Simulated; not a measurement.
Run report: LiO3, single-point calculation

- system: LiO3 (Fm-3m, 4 atoms in the cell)
- method: DFT PBE, scalar-relativistic, plane waves, PAW, no spin polarisation

The structure was made by swapping elements on the sites of another compound; it need not be a known phase. It belongs to a series of runs on one base structure; here: BiF3 (D0_3) type (Fm-3m, No. 225). Figures and captions count atoms from 1; the log counts them from 0 in places.

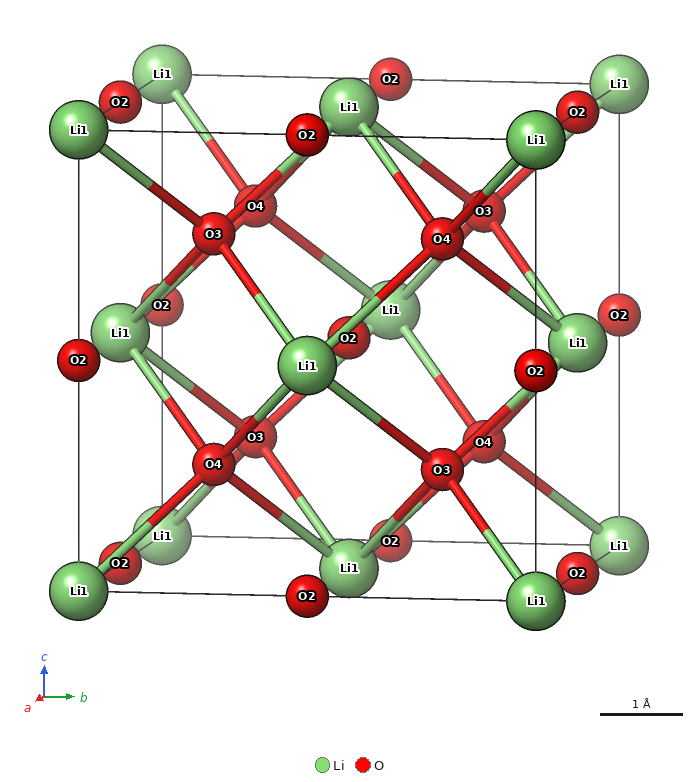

The structure (ball-and-stick view of the cell 4 times as large as that of the calculation, set on its symmetry axes, seen slightly off an axis; atoms are numbered from 1 in the order of the input).

Key numbers

| quantity | value |
| --- | --- |
| outcome | converged |
| space group (tolerance 0.01 Å) | Fm-3m (225) |
| electrons treated | 21 |
| free energy | −1895.4365 eV |
| Fermi energy | 0.746 eV |
| gap on the k-point mesh | none (metallic) |
| pressure | −15.34 GPa |
| largest force (length of the vector) | under 0.001 eV/Å |
| hardware | 1 thread of Arm Neoverse V1, 24 GiB of memory available, shared host |
| wall time | 0.95 s |
| peak memory | 0.27 GiB |

Remarks

The cell holds an odd number of electrons but the run has no spin polarisation, so it comes out as a metal. The cell is under a tension of 15.3 GPa at this level, so it is not at its equilibrium volume.

Input file
```yaml
crystal:
  lattice:
    - [0.0, 2.8402001753, 2.8402001753]
    - [2.8402001753, 0.0, 2.8402001753]
    - [2.8402001753, 2.8402001753, 0.0]
  atoms:
    - { symbol: Li, position: [0.0, 0.0, 0.0] }
    - { symbol: O, position: [0.5, 0.5, 0.5] }
    - { symbol: O, position: [0.25, 0.25, 0.25] }
    - { symbol: O, position: [0.75, 0.75, 0.75] }
basis:
  ecutwfc: 420
kpoints:
  mp_grid: { grid: [6, 6, 6] }
hamiltonian:
  xc: pbe
scf:
  occupations: { method: gaussian, width: 0.1 }
  lower_state_search: "off"
output:
  forces: true
  stress: true
  eigenvalues: true
```

Launched with:
```bash
dft run input.yaml --threads 1 --pin off --max-ram 2560MiB --backend cpu --events-out ev --progress --plain --runs-dir out
```

Log
```
Engine: dft, aarch64-unknown-linux-gnu
Pseudopotentials: kind: paw
Pseudopotential: Li, paw, valence charge 3, recommended cutoff 420 eV (normal), Li.paw
Pseudopotential: O, paw, valence charge 6, recommended cutoff 420 eV (normal), O.paw
Functional definition: PBE
  parameter kappa = 0.804
  parameter beta = 0.06672455060314922
  exchange = pbe_x(kappa = kappa, mu = beta*pi^2/3)
  correlation = pbe_c(beta = beta)
Crystal: 4 atoms, lattice volume = 45.822 Å³
Basis set: ecut = 420 eV, 893 PW (Γ), exchange–correlation on 54×54×54 points (8 copies of the dense FFT grid, shifted against one another)
Bands: 15, of which v1, the nominal top of the filled ones, is band 11 counted from 1 (10 counted from 0)
Symmetry: 48 space group operations
Space group: Fm-3m (ITA 225), of the structure as read, at distance tolerance 3.6e-5 Å
k-points: 16 of 216
Non-local potential: Li, projectors of the file, l = 0: 3, l = 1: 2, l = 2: 1
Non-local potential: O, projectors of the file, l = 0: 2, l = 1: 2, l = 2: 1
PAW form: soft (Blöchl's): semilocal exchange-correlation on the pseudo side does not see the compensation charge
PAW one-centre angular grid: Li, 110 points (default); XC on 64 Gauss nodes
PAW one-centre angular grid: O, 110 points (default); XC on 64 Gauss nodes
Initial density: superposition of atomic densities (neutral atoms: chi_scale 0, normalization atom), corrected by the library's trained network
Initial wavefunctions: pseudopotential atomic-orbital guess
Functional: x = pbe(κ = 0.804, μ = 0.2195149727645171), c = pbe(β = 0.06672455060314922)
SCF iter   1: F=—  HF=-1895.448061 eV  |F-HF|=—  |Δ(HF+E_count)|=         —  Δρ=2.11e-2  dr2=2.56e-1  ethr=1.77e-3  ⟨swp⟩=4.3  Hψ=1019  notcnv=0
preconditioner: auto → Kerker (q_TF=auto, 2.396 Å⁻¹)  [metal: Δε(μ)=0.012 eV  Ē_g=11.406 eV  σ=0.100 eV  W_gap=0.07  n_scr=14 (ndim 8)  ℏωp=23.9 eV  f_vac=0.000  D(μ)=6.45/eV (n_scr^D=112)]
SCF iter   2: F=—  HF=-1895.438538 eV  |F-HF|=—  |Δ(HF+E_count)|=   9.52e-3  Δρ=1.03e-2  dr2=6.25e-2  ethr=1.22e-3  ⟨swp⟩=1.0  Hψ=368  notcnv=0
SCF iter   3: F=—  HF=-1895.436295 eV  |F-HF|=—  |Δ(HF+E_count)|=   2.24e-3  Δρ=6.35e-4  dr2=1.47e-4  ethr=2.98e-4  ⟨swp⟩=1.0  Hψ=240  notcnv=0
SCF iter   4: F=—  HF=-1895.436353 eV  |F-HF|=—  |Δ(HF+E_count)|=   5.76e-5  Δρ=1.99e-4  dr2=1.14e-5  ethr=7.02e-7  ⟨swp⟩=2.8  Hψ=390  notcnv=0
SCF iter   5: F=—  HF=-1895.436544 eV  |F-HF|=—  |Δ(HF+E_count)|=   1.92e-4  Δρ=5.31e-5  dr2=2.02e-6  ethr=5.43e-8  ⟨swp⟩=2.0  Hψ=393  notcnv=0
SCF iter   6: F=—  HF=-1895.436544 eV  |F-HF|=—  |Δ(HF+E_count)|=   1.27e-7  Δρ=2.17e-5  dr2=2.25e-7  ethr=9.63e-9  ⟨swp⟩=2.0  Hψ=402  notcnv=0
SCF iter   7: F=-1895.436544 eV  HF=-1895.436544 eV  |F-HF|=1.65e-9  |Δ(HF+E_count)|=   4.00e-8  Δρ=3.39e-6  dr2=5.51e-9  ethr=4.76e-10  ⟨swp⟩=4.7  Hψ=894  notcnv=0
SCF 1 converged in 7 iterations: F = -1895.436544 eV  dr2 = 5.51e-9
  greatest PAW one-centre occupation: 1.000 electrons in one spin orbital (limit 2), on the Li atom at site 0 (counted from 0), in its partial waves of l = 0
```

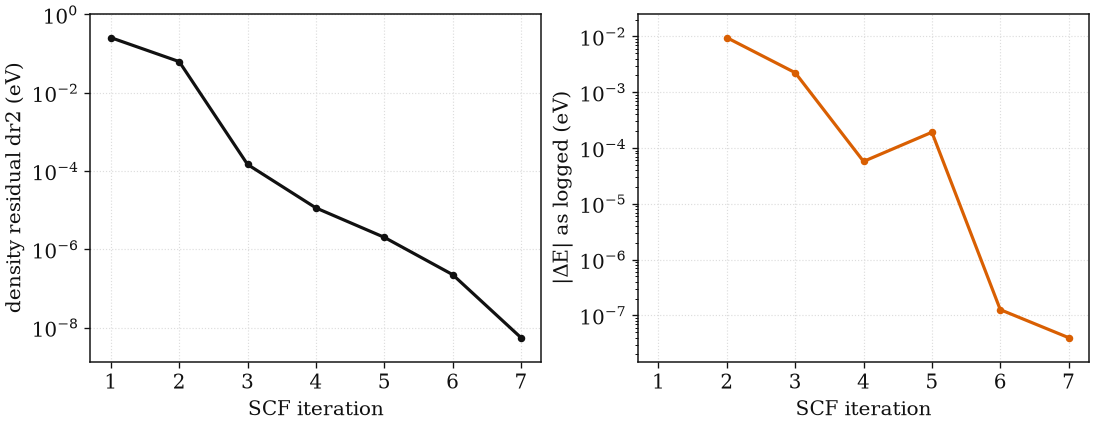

Convergence of the self-consistent field: density residual dr2 and size of the energy change against the SCF iteration. The residual falls at every step.

```
SCF converged after 7 iterations
Free energy (F): -1895.436544 eV
Harris-Foulkes:  -1895.436544 eV  (|F-HF|=1.65e-9)
Internal energy: -1895.400039 eV  (E = F + TS)
E sigma→0 (E₀):  -1895.418292 eV
Entropy (-TS):   -0.036505 eV (-9.126 meV/atom)
Fermi energy:    0.745675 eV
--- Per-component energies (eV) ---
  E_band       = -191.098146
  E_kinetic    = 517.502444
  E_local      = -1105.847373  (includes V_loc(G=0)·N_el)
  E_nonlocal   = 112.821819
  E_hartree    = 339.662759
  E_xc         = -222.489907
  E_vxc        = -283.144787  (∫ρ·V_xc dr)
  E_paw        = -488.417262  (= ΣΔE_a)
  E_vpaw       = -111.762460  (= ΣTr[D̂ρ^β])
  E_aug_tail   = 0.006292  (compensation charges beyond the density's cutoff)
  E_ewald      = -1048.638811
  E_smearing   = -0.036505  (= −TS)
  E_closure    = -0.000000  (closes the sum)
  Σ components = -1895.436544   (vs F -1895.436544, Δ=0.00e0)
--- Forces (eV/Å), atoms counted from 1 ---
  atom   1  Li    -0.00000000     0.00000000    -0.00000000
  atom   2  O      0.00000000    -0.00000000    -0.00000000
  atom   3  O      0.00000000     0.00000000     0.00000000
  atom   4  O     -0.00000000     0.00000000     0.00000000
  max |Σ_I F_I| component: 5.78e-18 eV/Å
--- Stress (GPa, compression-positive) ---
      -15.344861       0.000000       0.000000
        0.000000     -15.344861       0.000000
       -0.000000      -0.000000     -15.344861
  P = ⅓ Tr σ = -15.3449 GPa (-153.449 kbar)
--- Band table (eV; the first three rows and the last of 16) ---
  k-point 0: bands = ["-42.9424", "-17.0098", "-14.6128", "-14.3661", "-1.3175", "-1.3175", "-1.3175", "-0.8865", "-0.8865", "-0.8865", "0.9122", "0.9122", "0.9122", "9.3674", "13.2828"]
  k-point 1: bands = ["-42.9422", "-16.8736", "-14.6897", "-14.4715", "-1.7993", "-1.5788", "-1.5788", "-0.6489", "-0.6489", "-0.2485", "0.7119", "0.9204", "0.9204", "9.8432", "13.1663"]
  k-point 2: bands = ["-42.9418", "-16.5227", "-14.9620", "-14.6483", "-2.0509", "-1.8484", "-1.8484", "-0.4759", "-0.4759", "-0.0178", "0.6722", "0.9923", "0.9923", "10.9534", "12.9711"]
  k-point 15: bands = ["-42.9413", "-15.8451", "-15.2999", "-15.0772", "-2.9305", "-2.3933", "-1.3812", "-1.3247", "0.6923", "0.8004", "0.8129", "0.8970", "0.9724", "11.9709", "12.4016"]
```

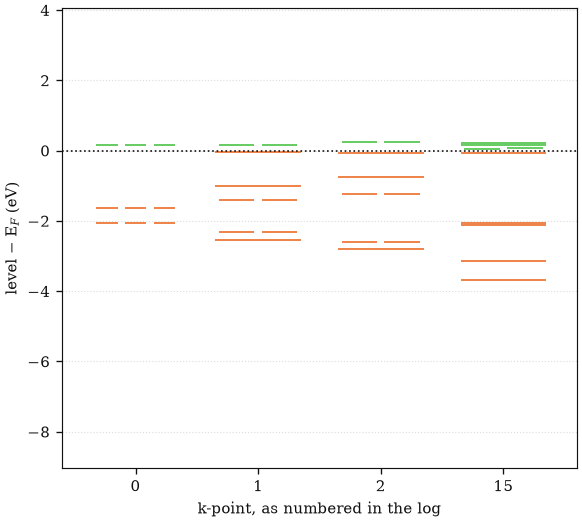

Kohn–Sham levels near the Fermi level (dotted) at the few k-points that the log prints; levels within 0.02 eV of each other stand side by side. The system is metallic on the full mesh.
